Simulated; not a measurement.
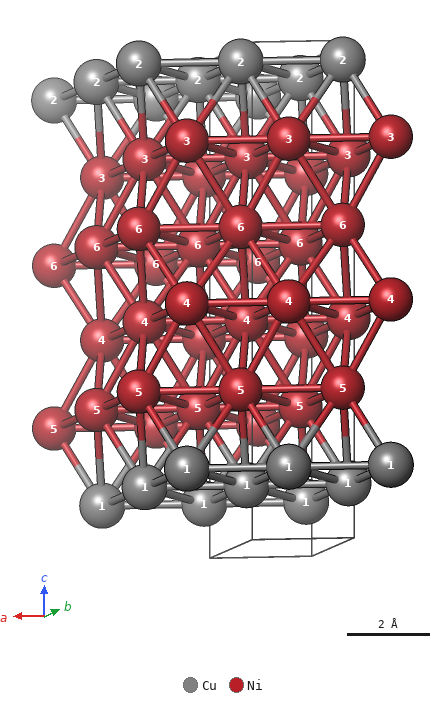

**Figure 1.** The input geometry (ball-and-stick view of the cell of the calculation, repeated 3 × 3 × 1, seen at an oblique angle; atoms are numbered from 1 in the order of the input). An atom can appear more than once, as a periodic image. Near neighbours in the periodic cell (some may lie outside the picture): Cu has 9 Cu at 2.50 to 2.58 Å and 3 Ni at 2.55 Å; Ni has 3 Cu at 2.55 Å and 9 Ni at 2.49 to 2.50 Å; Ni has 12 Ni at 2.49 to 2.50 Å.

**Geometry relaxation, with input and output: CuNi2 (part 1 of 3)**

CuNi2 (6 atoms in the cell), computed with DFT PBE, scalar-relativistic, plane waves, PAW, spin-polarised.

The structure was made by a generator, so it may or may not be a known phase. Figures and captions count atoms from 1; the log counts them from 0 in places.

### Input file
```yaml
crystal:
  lattice:
    - [2.5034556807, -2.89e-08, 0.0]
    - [-1.2517278153, 2.1680562312, 0.0]
    - [0.0, 0.0, 12.4114983]
  atoms:
    - { symbol: Cu, position: [0.3333333333, 0.6666666667, 0.086003] }
    - { symbol: Cu, position: [0.6666666667, 0.3333333333, 0.913997] }
    - { symbol: Ni, position: [0.3333333333, 0.6666666667, 0.745217], spin: 0.53 }
    - { symbol: Ni, position: [0.3333333333, 0.6666666667, 0.41819], spin: 0.73 }
    - { symbol: Ni, position: [0.6666666667, 0.3333333333, 0.254783], spin: 0.53 }
    - { symbol: Ni, position: [0.6666666667, 0.3333333333, 0.58181], spin: 0.73 }
basis:
  ecutwfc: 420
kpoints:
  mp_grid: { grid: [18, 18, 4] }
hamiltonian:
  xc: pbe
scf:
  occupations: { method: gaussian, width: 0.2 }
output:
  forces: true
  stress: true
  eigenvalues: true
  populations: true
magnetization:
  spin_polarized: true
relax:
  adjacent_minimum: "off"
  f_tol: 0.001
  max_steps: 60
  cell: { stress_tol: 0.01 }
```

Machine: 4 threads of Intel Xeon @ 2.90GHz (Ice Lake), 128 GiB of memory available, shared host.

Launched with:
```bash
dft run input.yaml --threads 4 --pin off --max-ram 8192MiB --backend cpu --events-out ev --progress --plain --runs-dir out
```

### Output
```
Engine: dft, x86_64-unknown-linux-gnu
Pseudopotentials: kind: paw
Pseudopotential: Cu, paw, valence charge 19, recommended cutoff 420 eV (normal), Cu.paw
Pseudopotential: Ni, paw, valence charge 18, recommended cutoff 420 eV (normal), Ni.paw
Functional definition: PBE
  parameter kappa = 0.804
  parameter beta = 0.06672455060314922
  exchange = pbe_x(kappa = kappa, mu = beta*pi^2/3)
  correlation = pbe_c(beta = beta)
Crystal: 6 atoms, lattice volume = 67.365 Å³
Basis set: ecut = 420 eV, 1331 PW (Γ), exchange–correlation on 36×36×180 points (8 copies of the dense FFT grid, shifted against one another)
Bands: 68, of which v1, the nominal top of the filled ones, is band 55 counted from 1 (54 counted from 0)
Symmetry: 12 space group operations
Space group: P-3m1 (ITA 164), of the structure as read, at distance tolerance 4.1e-5 Å
Magnetic group: BNS 164.85 (UNI 1315), of the structure as read, at distance tolerance 4.1e-5 Å
k-points: 138 of 1296
Non-local potential: Cu, projectors of the file, l = 0: 3, l = 1: 2, l = 2: 3, l = 3: 1
Non-local potential: Ni, projectors of the file, l = 0: 3, l = 1: 2, l = 2: 3, l = 3: 1
PAW form: soft (Blöchl's): semilocal exchange-correlation on the pseudo side does not see the compensation charge
PAW one-centre angular grid: Cu, 590 points (default); XC on 64 Gauss nodes
PAW one-centre angular grid: Ni, 590 points (default); XC on 64 Gauss nodes
Initial density: superposition of atomic densities (chi_scale 0.1, normalization cell)
Starting moments: Σ|m| = 2.52 μB on 4 of 6 sites
Initial wavefunctions: pseudopotential atomic-orbital guess
Functional: x = pbe(κ = 0.804, μ = 0.2195149727645171), c = pbe(β = 0.06672455060314922)
SCF iter   1: F=—  HF=-36606.381146 eV  |F-HF|=—  |Δ(HF+E_count)|=         —  Δρ=2.09e-1 (↑1.87e-1 ↓2.09e-1)  dr2=2.07e2  dr2_m=1.20e-1  M=2.085 μB ∫|m|=2.220 μB  β_m=0.30  ethr=3.10e-3  ⟨swp⟩=5.0  Hψ=56640  notcnv=0  defer=185
Mixer restart at iter 1: flushing history
preconditioner: auto → Kerker (q_TF=auto, 2.961 Å⁻¹)  [metal: Δε(μ)=0.001 eV  Ē_g=8.775 eV  σ=0.200 eV  W_gap=0.00  n_scr=28 (ndim 8)  ℏωp=35.6 eV  f_vac=0.000  D(μ)=15.13/eV (n_scr^D=318)]
spin=Collinear: Kerker preconditioning applied to the charge; magnetization (m = ρ↑ − ρ↓) channel mixes plain (no charge-response kernel on spin).
SCF iter   2: F=—  HF=-36611.460948 eV  |F-HF|=—  |Δ(HF+E_count)|=    5.08e0  Δρ=8.76e-2 (↑7.31e-2 ↓8.76e-2)  dr2=7.32e0  dr2_m=1.29e-1  M=2.438 μB ∫|m|=2.636 μB  β_m=0.26  ethr=3.10e-3  ⟨swp⟩=3.0  Hψ=49494  notcnv=0  defer=1093
SCF iter   3: F=—  HF=-36607.679663 eV  |F-HF|=—  |Δ(HF+E_count)|=    3.78e0  Δρ=1.96e-2 (↑1.96e-2 ↓1.54e-2)  dr2=7.54e0  dr2_m=3.21e-2  M=2.303 μB ∫|m|=2.517 μB  β_m=0.32  ethr=3.10e-3  ⟨swp⟩=2.9  Hψ=40164  notcnv=0  defer=1281
SCF iter   4: F=—  HF=-36608.697516 eV  |F-HF|=—  |Δ(HF+E_count)|=    1.02e0  Δρ=3.21e-2 (↑3.04e-2 ↓3.21e-2)  dr2=1.39e1  dr2_m=4.92e-3  M=2.165 μB ∫|m|=2.430 μB  β_m=0.32  ethr=3.10e-3  ⟨swp⟩=2.0  Hψ=26826  notcnv=0  defer=1327
SCF iter   5: F=—  HF=-36609.283250 eV  |F-HF|=—  |Δ(HF+E_count)|=   5.86e-1  Δρ=1.40e-2 (↑8.04e-3 ↓1.40e-2)  dr2=3.98e0  dr2_m=1.22e-2  M=2.042 μB ∫|m|=2.380 μB  β_m=0.46  ethr=3.10e-3  ⟨swp⟩=2.1  Hψ=20660  notcnv=0  defer=1335
SCF iter   6: F=—  HF=-36609.155210 eV  |F-HF|=—  |Δ(HF+E_count)|=   1.28e-1  Δρ=1.41e-2 (↑1.01e-2 ↓1.41e-2)  dr2=2.38e-1  dr2_m=3.86e-3  M=2.044 μB ∫|m|=2.365 μB  β_m=0.44  ethr=3.10e-3  ⟨swp⟩=2.0  Hψ=23488  notcnv=0  defer=1387
SCF iter   7: F=—  HF=-36609.162942 eV  |F-HF|=—  |Δ(HF+E_count)|=         —  Δρ=1.17e-2 (↑1.17e-2 ↓1.14e-2)  dr2=1.43e0  dr2_m=6.37e-4  M=2.079 μB ∫|m|=2.387 μB  β_m=0.44  ethr=2.16e-4  ⟨swp⟩=2.0  Hψ=29415  notcnv=0  defer=1388
SCF iter   8: F=—  HF=-36609.160664 eV  |F-HF|=—  |Δ(HF+E_count)|=   2.28e-3  Δρ=5.79e-3 (↑5.79e-3 ↓5.44e-3)  dr2=3.17e-1  dr2_m=3.38e-3  M=2.115 μB ∫|m|=2.441 μB  β_m=0.28  ethr=2.16e-4  ⟨swp⟩=1.1  Hψ=21681  notcnv=0  defer=1370
SCF iter   9: F=—  HF=-36609.144178 eV  |F-HF|=—  |Δ(HF+E_count)|=   1.65e-2  Δρ=2.78e-3 (↑2.21e-3 ↓2.78e-3)  dr2=1.02e-2  dr2_m=2.88e-3  M=2.145 μB ∫|m|=2.493 μB  β_m=0.45  ethr=2.16e-4  ⟨swp⟩=1.0  Hψ=18977  notcnv=0  defer=1370
SCF iter  10: F=—  HF=-36609.140005 eV  |F-HF|=—  |Δ(HF+E_count)|=   4.17e-3  Δρ=3.24e-3 (↑2.83e-3 ↓3.24e-3)  dr2=5.59e-2  dr2_m=3.78e-4  M=2.173 μB ∫|m|=2.539 μB  β_m=0.45  ethr=9.24e-6  ⟨swp⟩=2.0  Hψ=28080  notcnv=0  defer=1367
SCF iter  11: F=—  HF=-36609.146071 eV  |F-HF|=—  |Δ(HF+E_count)|=   6.07e-3  Δρ=1.62e-3 (↑7.99e-4 ↓1.62e-3)  dr2=7.59e-3  dr2_m=4.32e-4  M=2.180 μB ∫|m|=2.539 μB  β_m=0.47  ethr=9.24e-6  ⟨swp⟩=2.0  Hψ=24263  notcnv=0  defer=1366
SCF iter  12: F=—  HF=-36609.146306 eV  |F-HF|=—  |Δ(HF+E_count)|=   2.35e-4  Δρ=7.73e-4 (↑6.11e-4 ↓7.73e-4)  dr2=1.63e-3  dr2_m=3.91e-5  M=2.184 μB ∫|m|=2.543 μB  β_m=0.64  ethr=6.90e-6  ⟨swp⟩=1.0  Hψ=18856  notcnv=0  defer=1366
SCF iter  13: F=—  HF=-36609.146437 eV  |F-HF|=—  |Δ(HF+E_count)|=   1.31e-4  Δρ=5.75e-4 (↑2.07e-4 ↓5.75e-4)  dr2=2.62e-4  dr2_m=4.32e-5  M=2.182 μB ∫|m|=2.541 μB  β_m=0.57  ethr=1.48e-6  ⟨swp⟩=2.0  Hψ=25210  notcnv=0  defer=1366
SCF iter  14: F=—  HF=-36609.146395 eV  |F-HF|=—  |Δ(HF+E_count)|=   4.22e-5  Δρ=1.87e-4 (↑1.87e-4 ↓1.63e-4)  dr2=4.08e-5  dr2_m=3.99e-6  M=2.179 μB ∫|m|=2.538 μB  β_m=0.60  ethr=2.39e-7  ⟨swp⟩=2.0  Hψ=26345  notcnv=0  defer=1366
SCF iter  15: F=—  HF=-36609.146391 eV  |F-HF|=—  |Δ(HF+E_count)|=   4.33e-6  Δρ=1.96e-4 (↑1.45e-4 ↓1.96e-4)  dr2=8.19e-5  dr2_m=2.84e-6  M=2.179 μB ∫|m|=2.538 μB  β_m=0.60  ethr=3.71e-8  ⟨swp⟩=2.0  Hψ=30831  notcnv=0  defer=1366
SCF iter  16: F=—  HF=-36609.146386 eV  |F-HF|=—  |Δ(HF+E_count)|=   4.73e-6  Δρ=4.59e-5 (↑3.16e-5 ↓4.59e-5)  dr2=8.65e-6  dr2_m=2.59e-7  M=2.180 μB ∫|m|=2.540 μB  β_m=0.56  ethr=3.71e-8  ⟨swp⟩=2.0  Hψ=25095  notcnv=0  defer=1366
SCF iter  17: F=—  HF=-36609.146386 eV  |F-HF|=—  |Δ(HF+E_count)|=   1.74e-7  Δρ=4.12e-5 (↑1.49e-5 ↓4.12e-5)  dr2=2.48e-6  dr2_m=1.49e-7  M=2.180 μB ∫|m|=2.539 μB  β_m=0.78  ethr=7.86e-9  ⟨swp⟩=1.0  Hψ=18768  notcnv=0  defer=1366
SCF iter  18: F=—  HF=-36609.146386 eV  |F-HF|=—  |Δ(HF+E_count)|=   6.84e-8  Δρ=3.58e-5 (↑2.49e-5 ↓3.58e-5)  dr2=2.24e-6  dr2_m=3.42e-8  M=2.180 μB ∫|m|=2.539 μB  β_m=0.56  ethr=2.25e-9  ⟨swp⟩=2.0  Hψ=24625  notcnv=0  defer=1366
SCF iter  19: F=—  HF=-36609.146386 eV  |F-HF|=—  |Δ(HF+E_count)|=   1.42e-7  Δρ=1.14e-5 (↑7.40e-6 ↓1.14e-5)  dr2=2.53e-7  dr2_m=6.17e-9  M=2.180 μB ∫|m|=2.539 μB  β_m=0.65  ethr=2.04e-9  ⟨swp⟩=1.0  Hψ=18768  notcnv=0  defer=1366
SCF iter  20: F=—  HF=-36609.146386 eV  |F-HF|=—  |Δ(HF+E_count)|=   1.88e-9  Δρ=6.37e-6 (↑2.33e-6 ↓6.37e-6)  dr2=4.66e-8  dr2_m=2.90e-9  M=2.180 μB ∫|m|=2.539 μB  β_m=0.82  ethr=2.30e-10  ⟨swp⟩=1.8  Hψ=20929  notcnv=0  defer=1366
SCF iter  21: F=—  HF=-36609.146386 eV  |F-HF|=—  |Δ(HF+E_count)|=   3.65e-9  Δρ=4.23e-6 (↑1.71e-6 ↓4.23e-6)  dr2=3.68e-8  dr2_m=1.08e-9  M=2.180 μB ∫|m|=2.539 μB  β_m=0.70  ethr=4.23e-11  ⟨swp⟩=1.0  Hψ=18768  notcnv=0  defer=1366
SCF iter  22: F=-36609.146386 eV  HF=-36609.146386 eV  |F-HF|=1.41e-8  |Δ(HF+E_count)|=   1.15e-9  Δρ=2.71e-6 (↑1.22e-6 ↓2.71e-6)  dr2=1.44e-8  dr2_m=3.79e-10  M=2.180 μB ∫|m|=2.539 μB  ethr=3.35e-11  ⟨swp⟩=8.3  Hψ=76862  notcnv=0
SCF 1 converged in 22 iterations: F = -36609.146386 eV  dr2 = 1.44e-8
  greatest PAW one-centre occupation: 1.001 electrons in one spin orbital (limit 2), on the Ni atom at site 4 (counted from 0), in its partial waves of l = 1
relax step   1: F+E_penalty+E_count = -36609.14638582 eV  Δ(F+E_penalty+E_count) = +0.000e0 eV  max|allowed force component| = 1.437e-2 eV/Å  Δτ_max = 0.0000 Å  P = +0.223 GPa  Ω = 67.365 Å³  (22 SCF iters, dr2 threshold 1.00e-7 eV, accepted)
Crystal: 6 atoms, lattice volume = 67.410 Å³
Initial density: handed on by an earlier stage of this run
Starting moments: Σ|m| = 2.52 μB on 4 of 6 sites; this step starts from the density that it was given
Initial wavefunctions: those handed on with the density
iter 1 solved again at ethr=3.16e-8 eV; its pass at ethr=3.10e-3 eV (dr2=3.48e-5 eV) is discarded
SCF iter   1: F=—  HF=-36609.146489 eV  |F-HF|=—  |Δ(HF+E_count)|=         —  Δρ=1.45e-4 (↑1.35e-4 ↓1.45e-4)  dr2=3.08e-5  dr2_m=1.75e-6  M=2.180 μB ∫|m|=2.540 μB  β_m=0.65  ethr=3.16e-8  ⟨swp⟩=2.0  Hψ=70405  notcnv=0
preconditioner: auto → none  [metal: Δε(μ)=0.000 eV  Ē_g=9.718 eV  σ=0.200 eV  W_gap=0.00  n_scr=8 (ndim 8)  ℏωp=35.6 eV  f_vac=0.000  D(μ)=8.58/eV (n_scr^D=108)]
SCF iter   2: F=—  HF=-36609.146500 eV  |F-HF|=—  |Δ(HF+E_count)|=   1.08e-5  Δρ=2.11e-4 (↑1.83e-4 ↓2.11e-4)  dr2=8.84e-5  dr2_m=8.22e-7  M=2.181 μB ∫|m|=2.541 μB  β_m=0.29  ethr=2.80e-8  ⟨swp⟩=2.0  Hψ=34191  notcnv=0  recentre
SCF iter   3: F=—  HF=-36609.146483 eV  |F-HF|=—  |Δ(HF+E_count)|=   1.69e-5  Δρ=7.00e-5 (↑3.58e-5 ↓7.00e-5)  dr2=2.58e-5  dr2_m=7.75e-7  M=2.180 μB ∫|m|=2.540 μB  β_m=0.24  ethr=2.80e-8  ⟨swp⟩=2.0  Hψ=32114  notcnv=0
SCF iter   4: F=—  HF=-36609.146482 eV  |F-HF|=—  |Δ(HF+E_count)|=   9.55e-7  Δρ=6.54e-5 (↑3.97e-5 ↓6.54e-5)  dr2=1.55e-5  dr2_m=6.64e-7  M=2.181 μB ∫|m|=2.541 μB  β_m=0.20  ethr=2.35e-8  ⟨swp⟩=1.0  Hψ=18768  notcnv=0
SCF iter   5: F=—  HF=-36609.146482 eV  |F-HF|=—  |Δ(HF+E_count)|=   1.31e-7  Δρ=3.73e-5 (↑2.34e-5 ↓3.73e-5)  dr2=2.17e-6  dr2_m=3.13e-7  M=2.181 μB ∫|m|=2.541 μB  β_m=0.22  ethr=1.41e-8  ⟨swp⟩=1.0  Hψ=18768  notcnv=0
SCF iter   6: F=—  HF=-36609.146482 eV  |F-HF|=—  |Δ(HF+E_count)|=   2.55e-7  Δρ=2.12e-5 (↑9.50e-6 ↓2.12e-5)  dr2=2.73e-7  dr2_m=1.27e-7  M=2.181 μB ∫|m|=2.541 μB  β_m=0.29  ethr=1.97e-9  ⟨swp⟩=1.0  Hψ=18768  notcnv=0
SCF iter   7: F=—  HF=-36609.146483 eV  |F-HF|=—  |Δ(HF+E_count)|=   2.95e-7  Δρ=1.15e-5 (↑6.22e-6 ↓1.15e-5)  dr2=3.37e-8  dr2_m=4.33e-8  M=2.181 μB ∫|m|=2.541 μB  β_m=0.50  ethr=2.48e-10  ⟨swp⟩=2.3  Hψ=25578  notcnv=0
SCF iter   8: F=—  HF=-36609.146483 eV  |F-HF|=—  |Δ(HF+E_count)|=   2.19e-7  Δρ=1.96e-5 (↑4.62e-6 ↓1.96e-5)  dr2=1.25e-6  dr2_m=5.04e-8  M=2.181 μB ∫|m|=2.541 μB  β_m=0.50  ethr=3.07e-11  ⟨swp⟩=2.0  Hψ=31264  notcnv=0
SCF iter   9: F=—  HF=-36609.146483 eV  |F-HF|=—  |Δ(HF+E_count)|=   1.32e-8  Δρ=1.87e-5 (↑5.43e-6 ↓1.87e-5)  dr2=8.38e-7  dr2_m=3.41e-8  M=2.181 μB ∫|m|=2.541 μB  β_m=0.54  ethr=3.07e-11  ⟨swp⟩=2.2  Hψ=23849  notcnv=0
SCF iter  10: F=-36609.146483 eV  HF=-36609.146483 eV  |F-HF|=1.83e-8  |Δ(HF+E_count)|=   1.96e-8  Δρ=3.44e-6 (↑1.74e-6 ↓3.44e-6)  dr2=1.84e-8  dr2_m=6.89e-10  M=2.181 μB ∫|m|=2.541 μB  ethr=3.07e-11  ⟨swp⟩=2.0  Hψ=53516  notcnv=0
SCF 2 converged in 10 iterations: F = -36609.146483 eV  dr2 = 1.84e-8
[... from here on the iterations of each SCF are left out, up to the last one ...]
relax step   2: F+E_penalty+E_count = -36609.14648275 eV  Δ(F+E_penalty+E_count) = -9.693e-5 eV  max|allowed force component| = 9.333e-3 eV/Å  Δτ_max = 0.0009 Å  P = +0.111 GPa  Ω = 67.410 Å³  energy of the carried Pulay correction = -2.317e-5 eV  (10 SCF iters, dr2 threshold 2.94e-7 eV, accepted)
Crystal: 6 atoms, lattice volume = 67.452 Å³
preconditioner: auto → none  [metal: Δε(μ)=0.000 eV  Ē_g=9.712 eV  σ=0.200 eV  W_gap=0.00  n_scr=8 (ndim 8)  ℏωp=35.6 eV  f_vac=0.000  D(μ)=8.60/eV (n_scr^D=108)]
SCF 3 converged in 13 iterations: F = -36609.146529 eV  dr2 = 6.85e-9
relax step   3: F+E_penalty+E_count = -36609.14652877 eV  Δ(F+E_penalty+E_count) = -4.602e-5 eV  max|allowed force component| = 2.464e-3 eV/Å  Δτ_max = 0.0017 Å  P = +0.012 GPa  Ω = 67.452 Å³  energy of the carried Pulay correction = -4.497e-5 eV  (13 SCF iters, dr2 threshold 9.05e-8 eV, accepted)
Crystal: 6 atoms, lattice volume = 67.455 Å³
preconditioner: auto → none  [metal: Δε(μ)=0.003 eV  Ē_g=9.708 eV  σ=0.200 eV  W_gap=0.01  n_scr=8 (ndim 8)  ℏωp=35.6 eV  f_vac=0.000  D(μ)=8.60/eV (n_scr^D=108)]
SCF 4 converged in 15 iterations: F = -36609.146527 eV  dr2 = 4.00e-10
relax step   4: F+E_penalty+E_count = -36609.14652746 eV  Δ(F+E_penalty+E_count) = +1.314e-6 eV  max|allowed force component| = 1.386e-3 eV/Å  Δτ_max = 0.0006 Å  P = -0.001 GPa  Ω = 67.455 Å³  energy of the carried Pulay correction = -4.665e-5 eV  (15 SCF iters, dr2 threshold 5.57e-10 eV, accepted)
Crystal: 6 atoms, lattice volume = 67.456 Å³
SCF 5 converged in 13 iterations: F = -36609.146528 eV  dr2 = 5.58e-11
relax step   5: F+E_penalty+E_count = -36609.14652786 eV  Δ(F+E_penalty+E_count) = -4.073e-7 eV  max|allowed force component| = 2.229e-5 eV/Å  Δτ_max = 0.0003 Å  P = -0.000 GPa  Ω = 67.456 Å³  energy of the carried Pulay correction = -4.691e-5 eV  (13 SCF iters, dr2 threshold 1.20e-10 eV, accepted)
Initial wavefunctions: pseudopotential atomic-orbital guess (no wavefunctions were taken with the density)
iter 1 solved again at ethr=5.51e-9 eV; its pass at ethr=3.10e-3 eV (dr2=6.06e-6 eV) is discarded
```

The PBE cell relaxation behind this (6 atoms in its input) took 2.3 min of wall time on 4 threads of Intel Xeon Platinum 8375C (Ice Lake). The machine was shared, and the program was a development build.
